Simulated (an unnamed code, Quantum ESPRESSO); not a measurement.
# BeCo in the Bh ordering: electron–phonon coupling with Quantum ESPRESSO, part 5 of 6

Each step names its level of theory.

So far, highest frequency, solved or plainly interpolated (cm⁻¹): step 4 (phonons and couplings with ph.x: Fermi–Dirac smearing of …) 591; step 6 (cutoff 340.142 eV) 613. The relaxed cell has a = 2.441, c = 3.525 Å (conventional setting).

The structure was built from a prototype and need not be the compound's stable phase.

## 7. Electron–phonon run: Fermi–Dirac smearing of 0.1 eV

The cheapest meshes give a first estimate and the cost of a run.

This step: DFT PBE, scalar-relativistic, plane waves, PAW (unnamed code).

input.yaml reads:

```yaml
crystal:
  lattice:
    - [2.440619312, 2.9506e-06, 0.0]
    - [-1.2203122113, 2.1136368499, 0.0]
    - [0.0, 0.0, 3.5252629504]
  atoms:
    - { symbol: Be, position: [0.3333333333, 0.6666666667, 0.25], spin: -0.01 }
    - { symbol: Co, position: [0.6666666667, 0.3333333333, 0.75], spin: 0.13 }
kpoints:
  mp_grid: { grid: [8, 8, 4] }
hamiltonian:
  xc: pbe
scf:
  occupations: { method: fermi_dirac, width: 0.1 }
output:
  eigenvalues: true
  populations: true
magnetization:
  spin_polarized: true
phonons:
  method: dfpt
  qmesh: [2, 2, 2]
  temperatures: { t_max: 1000, t_step: 50 }
  qpath:
    path:
      - [[0.0, 0.0, 0.0], [0.5, 0.0, 0.0], [0.33333333, 0.33333333, 0.0], [0.0, 0.0, 0.0], [0.0, 0.0, 0.5], [0.5, 0.0, 0.5], [0.33333333, 0.33333333, 0.5], [0.0, 0.0, 0.5]]
      - [[0.5, 0.0, 0.5], [0.5, 0.0, 0.0]]
      - [[0.33333333, 0.33333333, 0.5], [0.33333333, 0.33333333, 0.0]]
    npoints: 10
  electrical_resistivity:
    mesh: [12, 12, 8]
    temperatures: [20.0, 50.0, 77.0, 100.0, 150.0, 200.0, 300.0, 400.0, 600.0, 800.0]
  electron_occupations: "off"
```

Launch:

```bash
$ dft run input.yaml --threads 4 --pin off --max-ram 8192MiB --backend cpu --events-out ev --progress --plain --runs-dir out
```

Numbers of over 12 decimals in the logs are rounded to 6 here.

The log of the run:

```text
Warning: phonons: the dynamical matrix that this run interpolates holds no multipole term above the dipole-dipole one, and a site of this crystal is no centre of inversion, so its interpolated transverse optical and acoustic branches and sound speeds can stay off near Gamma, and the density of states and the thermodynamics with them. What a run solves at a wave vector of phonons.qpoints, Gamma apart, where the deck admits one, is free of this, and under fd what a larger phonons.supercell samples
[...]
Crystal: 2 atoms, lattice volume = 18.185 Å³
Basis set: ecut = 420 eV, 341 PW (Γ), exchange–correlation on 36×36×48 points (8 copies of the dense FFT grid, shifted against one another)
Bands: 14, of which v1, the nominal top of the filled ones, is band 10 counted from 1 (9 counted from 0)
Symmetry: 12 space group operations
[...]
k-points: 30 of 256 (time reversal used)
[...]
Starting moments: Σ|m| = 0.14 μB on 2 of 2 sites
[...]
SCF 1 converged in 16 iterations: F = -5219.246258 eV  dr2 = 2.99e-13
[...]
Starting moments: Σ|m| = 3.01 μB on 2 of 2 sites
SCF 2 converged in 27 iterations: F = -5219.246258 eV  dr2 = 4.16e-13
[...]
Stability of the state it starts from, as read at its close in the collinear treatment: not read negative (Ritz values of 1 − χ₀K, real part plus size of imaginary part, from 0.35 to 0.39, by its mixing steps under the symmetry group of the SCF that read it); its run was given moments
iter 1 solved again at ethr=4.89e-8 eV; its pass at ethr=3.10e-3 eV (dr2=9.29e-6 eV) is discarded
SCF iter   1: F=—  HF=-5219.246255 eV  |F-HF|=—  |Δ(HF+E_count)|=         —  Δρ=2.38e-7 (↑2.38e-7 ↓2.38e-7)  dr2=4.36e-11  dr2_m=0.00e0  M=0.000 μB ∫|m|=0.000 μB  β_m=0.30  ethr=4.89e-8  ⟨swp⟩=3.1  Hψ=3293  notcnv=0
eigensolver tolerance schedule: the retry pair's looser diagonalisation over-reported the residual by 212907.10 of it (diagonalisation noise at an unbounded share of the residual, at the tolerance the schedule requests for it); recorded, not acted on — ethr = c·dr2/N_el stays at c = 1.0e-1
[...]
SCF iter   2: F=—  HF=-5219.246258 eV  |F-HF|=—  |Δ(HF+E_count)|=   2.31e-6  Δρ=5.80e-7 (↑5.80e-7 ↓5.80e-7)  dr2=1.92e-10  dr2_m=0.00e0  M=0.000 μB ∫|m|=0.000 μB  β_m=0.30  ethr=1.00e-12  ⟨swp⟩=3.1  Hψ=953  notcnv=0
SCF iter   3: F=-5219.246258 eV  HF=-5219.246258 eV  |F-HF|=7.28e-12  |Δ(HF+E_count)|=  2.18e-11  Δρ=1.15e-7 (↑1.15e-7 ↓1.15e-7)  dr2=8.96e-12  dr2_m=0.00e0  M=0.000 μB ∫|m|=0.000 μB  ethr=1.00e-12  ⟨swp⟩=4.3  Hψ=1783  notcnv=0
SCF 3 converged in 3 iterations: F = -5219.246258 eV  dr2 = 8.96e-12
[...]
SCF iter   4: F=-5219.246258 eV  HF=-5219.246258 eV  |F-HF|=7.28e-12  |Δ(HF+E_count)|=    0.00e0  Δρ=9.48e-8 (↑9.48e-8 ↓9.48e-8)  dr2=6.83e-12  dr2_m=0.00e0  M=0.000 μB ∫|m|=0.000 μB  ethr=1.00e-12  ⟨swp⟩=1.0  Hψ=970  notcnv=0
SCF 4 converged in 4 iterations: F = -5219.246258 eV  dr2 = 6.83e-12
phonons: the bands overlap, so this run is a metal and interpolates without the dipole-dipole term. If the crystal is really an insulator or semiconductor, its LO-TO splitting is missing
NSCF: frozen V_eff on 30 k-points
[...]
DFPT response loops at q = (0, 0, 0) (fractional): preconditioner auto → Kerker (q_TF=auto, 2.748 Å⁻¹) (partly filled bands, converged f_vac=0.000); β = 1.00, the filter's whole step (`scf.mixing.beta` (0.30) is not read by the response loops under this deck's `scf.mixing.preconditioner`; to damp them name `kerker` or `kerker_dos`, under which they read `scf.mixing.beta`, and type it under 1.00, their step now; both keys bind the ground state too); Broyden in place of MSR1
[...]
SCF iter   3: F=-5219.246258 eV  HF=-5219.246258 eV  |F-HF|=7.28e-12  |Δ(HF+E_count)|=  2.18e-11  Δρ=1.15e-7 (↑1.15e-7 ↓1.15e-7)  dr2=8.92e-12  dr2_m=0.00e0  M=0.000 μB ∫|m|=0.000 μB  ethr=1.00e-12  ⟨swp⟩=1.7  Hψ=1016  notcnv=0
SCF 5 converged in 3 iterations: F = -5219.246258 eV  dr2 = 8.92e-12
[...]
SCF converged after 3 iterations
Magnetization: 0.0000 μB (9.5000 up, 9.5000 down)
Absolute magnetization: 0.0000 μB (∫|ρ↑−ρ↓|)
[...]
Per-site moments (μB) at R_I (Å): [(0.0, 0.930863), (0.0, 0.930863)]
Free energy (F): -5219.246258 eV
[...]
Internal energy: -5219.193316 eV  (E = F + TS)
E sigma→0 (E₀):  -5219.219787 eV
Entropy (-TS):   -0.052942 eV (-26.471 meV/atom)
Fermi energy:    14.158680 eV
[...]
--- Band table (eV; the first three rows and the last of 60) ---
  k-point 0 ↑: bands = [... 6 lower, 12.5544, 12.5544, 13.6170, 14.1390, 14.1390, 21.5697, 29.4193, 29.4193]
  k-point 1 ↑: bands = [... 6 lower, 12.5728, 12.5728, 12.7420, 14.0914, 14.0914, 24.5900, 29.4920, 29.4920]
  k-point 2 ↑: bands = [... 6 lower, 12.4170, 12.5916, 12.5916, 14.0443, 14.0443, 29.5506, 29.5506, 30.2902]
  k-point 29 ↓: bands = [... 6 lower, 11.9436, 12.2975, 13.7111, 14.6356, 18.1874, 18.7102, 21.3538, 22.9019]
--- Phonons (Γ-DFPT): 4 representative perturbations + reference (Σ response iterations 14) ---
  ASR residual: 6.172e-4 → 0.000e0 eV/Å²; symmetrization residual: 2.053e-7 eV/Å²
  ASR residual per site (eV/Å²): 2.03e-4 6.17e-4
  Γ frequencies (cm⁻¹): 0.00 0.00 0.00 329.55 329.55 562.03
--- Phonons (arbitrary-q DFPT): 4 irreducible q on the 2×2×2 mesh ---
  q = [0.0000, 0.0000, 0.0000] (star 1, of the zone-centre solve; hermiticity 4.52e-8, symmetrization 4.46e-9): -0.00 0.00 0.00 329.55 329.55 562.03
  q = [0.0000, 0.0000, -0.5000] (star 1, 4 solved perturbations in 264 linear systems a pass and spin channel, the states on 102 of 256 k-point pairs; hermiticity 5.60e-9, symmetrization 2.81e-9): 131.15 131.15 227.81 309.97 309.97 585.60
[...]
sum rule: each row above includes the acoustic sum rule's correction from the zone centre's row sums; it moved no ω² by more than (2.47 cm⁻¹)²
  mesh force constants: q→R imaginary residual 7.64e-18; ASR residual 6.172e-4 → 0.000e0 eV/Å²; symmetrization residual 8.882e-15 eV/Å²
  interpolated dispersion: 93 rows × 6 modes
  density of states and harmonic sums: on the 30×30×18 q-mesh, interpolated from the force constants of a 2×2×2 supercell (no non-analytic term)
  largest difference from the sums on the solved wave vectors: F 5.52e-2 eV, S 8.75e-5 and C_V 3.23e-5 eV/K
  zero-point energy: 0.119205 eV/cell   skipped modes (ω ≤ 0): 3   left out of the sums: 3.09e-5 of the cell's modes: C_V's classical limit lies that fraction below 3 k_B per atom; for a crystal, a wire or a layer, F and S can be off by more, and a phonons.interpolated_qmesh denser along its periods is the remedy for the sampling
--- Electrical resistivity: potentials and phonons of a 2×2×2 supercell ---
  scattering by harmonic phonons alone, with no dipole-dipole term; scattering by other electrons, impurities, surfaces and spin disorder is left out, and so is spin–orbit coupling
  the resistivity is that of a variational response, whose dependence on the energy is improved iteratively
  at the Fermi level of each mesh (of a tensor a third of its trace):
           mesh   spin    states/(eV spin)  plasma energy (eV)         λ      λ_tr    ħω_log (meV)
        12×12×8     up              0.7292              3.9879    0.3073    0.3805          25.757
        12×12×8   down              0.7292              3.9879    0.3073    0.3805          25.757
          6×6×4     up              1.0659              3.7371    0.3765    0.5249          26.018
          6×6×4   down              1.0659              3.7371    0.3765    0.5249          26.018
  resistivity on the deck's mesh, µΩ·cm:
     T (K)       trace/3  mesh converged            xx            yy            zz    lowest order   relaxation time
     20.00     1.2013e-3              no     8.9167e-4     8.9167e-4     1.8205e-3       3.4035e-3         4.0259e-3
     50.00     1.4407e-1              no     1.3303e-1     1.3303e-1     1.6613e-1       2.7890e-1         1.8697e-1
     77.00     7.6858e-1              no     7.8435e-1     7.8435e-1     7.3704e-1        1.1864e0         8.5668e-1
    100.00      1.7111e0              no      1.8293e0      1.8293e0      1.4746e0        2.3067e0          1.7788e0
    150.00      4.3711e0              no      4.8824e0      4.8824e0      3.3484e0        5.1155e0          4.2282e0
    200.00      7.1202e0              no      8.0643e0      8.0643e0      5.2319e0        7.9967e0          6.7409e0
    300.00      1.2239e1              no      1.3985e1      1.3985e1      8.7492e0        1.3566e1          1.1485e1
    400.00      1.6960e1              no      1.9448e1      1.9448e1      1.1986e1        1.8853e1          1.5917e1
    600.00      2.5698e1              no      2.9569e1      2.9569e1      1.7955e1        2.8801e1          2.4237e1
    800.00      3.3875e1              no      3.9046e1      3.9046e1      2.3533e1        3.8185e1          3.2162e1
  mean free path at 20 K (of a tensor a third of its trace): 79276 nm by what each carries, 67354 by the Fermi surface alone
[...]
the resistivity times a path that all electrons share, by the Fermi surface of the deck's mesh alone (a third of the trace): 7.199e-16 Ω·m²
  not converged in the mesh (λ; λ_tr; the resistivity at 20 K by 61.64 %; the resistivity at 50 K by 143.18 %; the resistivity at 77 K by 149.20 %; the resistivity at 100 K by 149.79 %; the resistivity at 150 K by 152.34 %; the resistivity at 200 K by 153.70 %; the resistivity at 300 K by 148.96 %; the resistivity at 400 K by 137.32 %; the resistivity at 600 K by 117.23 %; the resistivity at 800 K by 103.02 %): betwe [...]
  vibrations of 8 cells: unjudged by the run; compare a larger repeat
  the changes of the potential over all sites missed a rigid shift's by 0.00 % (the site terms' by 0.01 %)
  between the force constants' wavevectors the phonons are obtained by Fourier interpolation alone: phonons.electron_occupations is off
--- Löwdin populations: 2 sites ---
  site symbol       q [e]    m [muB]
     0     Be      1.0554     0.0000
     1     Co     17.1970     0.0000
  spilling = 0.039349 (of n_electrons = 19.000000)
```

Run time: 73 s. Hardware: 4 threads of Arm Neoverse V1, shared host; peak memory 0.78 GiB.

The column dr2 measures how far the density is from self-consistency, as an energy; F and HF (Harris–Foulkes) agree once it is small.

This step gave:

```yaml
zero_point_energy: 0.1192 eV/cell
share_of_imaginary_modes_in_the_plain_interpolation_between_solved_wavevectors: 0
highest_frequency_solved_or_plainly_interpolated: 585.6 cm⁻¹
debye_temperature_second_moment: 656 K
resistivity_at_300_k: 12.24 μΩ cm, mean of the axes
resistivity_times_mean_free_path: 7.291, 7.291, 7.014 × 10⁻¹⁶ Ω m² (xx, yy, zz)
coupling_lambda_by_branch: 0.0874, 0.0697, 0.109, 0.0128, 0.0214, 0.00732 (branches by rank of frequency)
coupling_constant_lambda_spin_up: 0.3073
coupling_constant_lambda_spin_down: 0.3073
log_mean_phonon_energy_omega_log_spin_up: 25.76 meV
log_mean_phonon_energy_omega_log_spin_down: 25.76 meV
density_of_states_at_the_fermi_level_spin_up: 0.7292 states/eV a spin and cell
density_of_states_at_the_fermi_level_spin_down: 0.7292 states/eV a spin and cell
transport_coupling_constant_lambda_tr_spin_up: 0.3908, 0.3908, 0.3599 (xx, yy, zz)
transport_coupling_constant_lambda_tr_spin_down: 0.3908, 0.3908, 0.3599 (xx, yy, zz)
drude_plasma_energy_spin_up: 3.71, 3.71, 4.493 eV (xx, yy, zz)
```

Solved on the 2×2×2 mesh alone; all other wavevectors are interpolated. The phonon branches at the labelled points (cm⁻¹):

```tsv
point	branch 1	branch 2	branch 3	branch 4	branch 5	branch 6
Γ	0	0	0	330	330	562
M	114	219	283	362	431	574
K	202	233	269	381	420	575
Γ	0	0	0	330	330	562
A	131	131	228	310	310	586
L	187	230	230	384	453	574
H	178	210	266	419	446	572
A	131	131	228	310	310	586
jump to L	187	230	230	384	453	574
M	114	219	283	362	431	574
jump to H	178	210	266	419	446	572
K	202	233	269	381	420	575
```

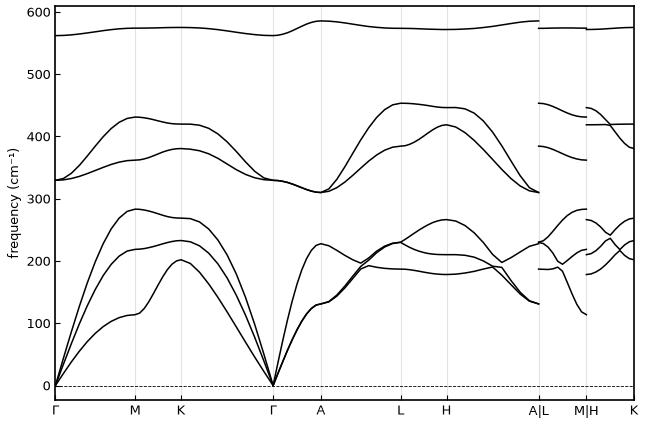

Phonon branches along the path.

One curve a spin channel. Table of Eliashberg function α²F by phonon energy:

```tsv
phonon energy (meV)	α²F up = α²F down	α²F tr up = α²F tr down
10	0.00871	0.00437
20	0.0963	0.0976
30	0.224	0.313
40	0.00544	0.00704
50	0.0484	0.0549
60	0	0
70	0.0184	0.0162
```

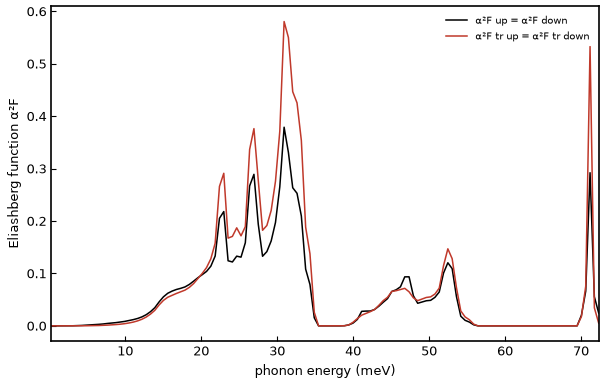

Eliashberg function α²F against phonon energy.

Phonon-limited, linearised Boltzmann equation on a 12x12x8 mesh. Table of resistivity by temperature; values in μΩ cm:

```tsv
temperature (K)	along x	along z
20	8.9e-4	0.00182
50	0.133	0.166
77	0.784	0.737
100	1.83	1.48
150	4.88	3.35
200	8.06	5.23
300	14.0	8.75
400	19.4	12.0
600	29.6	18.0
800	39.0	23.5
```

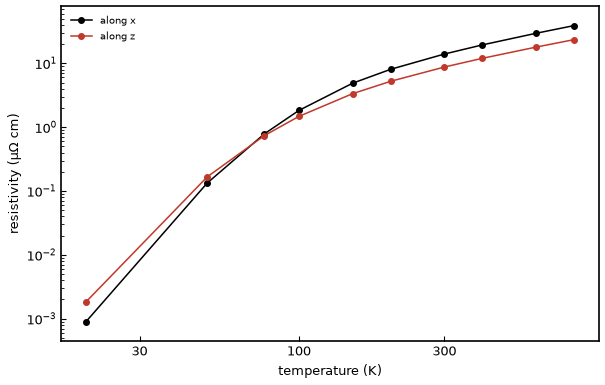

Resistivity against temperature.

Resistivity, by row:

```tsv
T (K)	ρ_xx (μΩ cm)	ρ_yy	ρ_zz	ρ by Ziman's lowest order, mean	ρ by relaxation times, mean	within 2 % of the coarser mesh
20	8.92e-4	8.92e-4	0.001821	0.003404	0.004026	no
50	0.133	0.133	0.1661	0.2789	0.187	no
77	0.7844	0.7844	0.737	1.186	0.8567	no
100	1.829	1.829	1.475	2.307	1.779	no
150	4.882	4.882	3.348	5.116	4.228	no
200	8.064	8.064	5.232	7.997	6.741	no
300	13.98	13.98	8.749	13.57	11.49	no
400	19.45	19.45	11.99	18.85	15.92	no
600	29.57	29.57	17.96	28.8	24.24	no
800	39.05	39.05	23.53	38.19	32.16	no
```

Some points of the scattering mesh along the symmetry lines, up to three branches each (those of largest λ), at most 39 rows; the frequencies are those of the scattering step, which can differ from the solved and plainly interpolated ones; single rows converge slowly. Mode couplings:

```tsv
q1	q2	q3	branch	ħω (meV)	λ_q	half width (meV)
0.3333	0	0	1	12.47	0.273	0.0972
0.3333	0	0	3	30.3	0.193	0.406
0.3333	0	0	5	50.67	0.086	0.506
0.3333	0.3333	0	1	25.04	0.392	0.563
0.3333	0.3333	0	3	33.34	0.262	0.667
0.3333	0.3333	0	4	47.18	0.393	2.01
0	0	0.125	3	11.01	0.0422	0.0117
0	0	0.125	4	40.56	0.0156	0.0589
0	0	0.125	5	40.56	0.0156	0.0589
0.0833	0	0.5	1	17.35	0.0131	0.00907
0.0833	0	0.5	2	17.51	0.0768	0.0539
0.0833	0	0.5	6	72.47	0.0181	0.218
0.4167	0	0.5	1	23.29	0.0338	0.042
0.4167	0	0.5	2	27.86	0.00381	0.00677
0.4167	0	0.5	3	27.99	0.201	0.36
0.25	0.25	0.5	1	22.56	0.0272	0.0317
0.25	0.25	0.5	2	25.79	0.146	0.223
0.25	0.25	0.5	3	31.21	0.0895	0.2
0.5	0	0.375	1	23.15	0.0361	0.0443
0.5	0	0.375	3	30.16	0.0977	0.204
0.5	0	0.375	6	71.16	0.00268	0.0311
0.3333	0.3333	0.5	1	22.11	0.0378	0.0423
0.3333	0.3333	0.5	2	26.06	0.336	0.523
0.3333	0.3333	0.5	3	33.05	0.268	0.671
0.3333	0.3333	0	1	25.04	0.392	0.563
0.3333	0.3333	0	3	33.34	0.262	0.667
0.3333	0.3333	0	4	47.18	0.393	2.01
```

Largest shares of lambda; single rows converge slowly. Strongest modes:

```tsv
q1	q2	q3	star	branch	ħω (meV)	λ_q	half width (meV)
0.1667	0.3333	0.375	24	3	30.25	0.2476	0.5192
0.25	0.3333	0.125	24	1	24.8	0.2128	0.2999
0.25	0.3333	0.25	24	3	30.86	0.1908	0.4163
0.25	0.3333	0.125	24	3	32.7	0.1847	0.4524
0.08333	0.3333	0.375	24	3	29.17	0.1729	0.3369
0.1667	0.3333	0.25	24	3	31.45	0.1563	0.3542
0.1667	0.3333	0.125	24	3	32.86	0.1464	0.3622
0.08333	0.3333	0.25	24	3	31.34	0.1451	0.3265
```

(Part 5 of 6 ends here.)

[Logs are printed without paths, hosts, clocks, repeated set-up lines and the standing remarks that a program may print on its own settings, such as how far it seeks lower states.]

[Hosts, paths, dates, database ids (printed as entryN), source tags and the programs' standing remarks are cut or masked in the printed files.]

[This study's Quantum ESPRESSO runs used version 7.5.]
